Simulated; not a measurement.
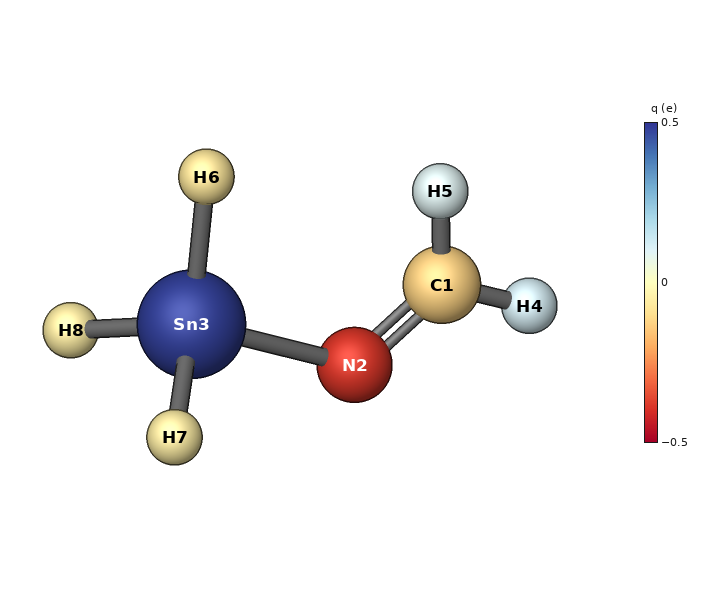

Atoms are coloured by their Mulliken charges. Computed geometry: PBE0-D4/def2-TZVP optimisation. No frequency run is at hand to confirm it as a minimum. Level of theory: RKS PBE0-D4/def2-TZVP, core potentials on Sn.

Question: Which atom carries the highest charge (most positive or least negative)?

Answer: Sn3 (0.48 e).

Question: And the lowest?

Answer: N2 (−0.39 e).

Give the Mulliken charges atom by atom.

```tsv
atom	value (e)
C1	−0.12
N2	−0.39
Sn3	0.48
H4	0.12
H5	0.09
H6	−0.07
H7	−0.05
H8	−0.05
```

Mulliken values depend strongly on the basis set and can even reverse the polarity of a bond.

Time and hardware: the PBE0-D4/def2-TZVP relaxation behind this (8 atoms in its input) took 65 s of wall time on 2 threads of Arm Neoverse V2. The host was shared, and the program was a development build.
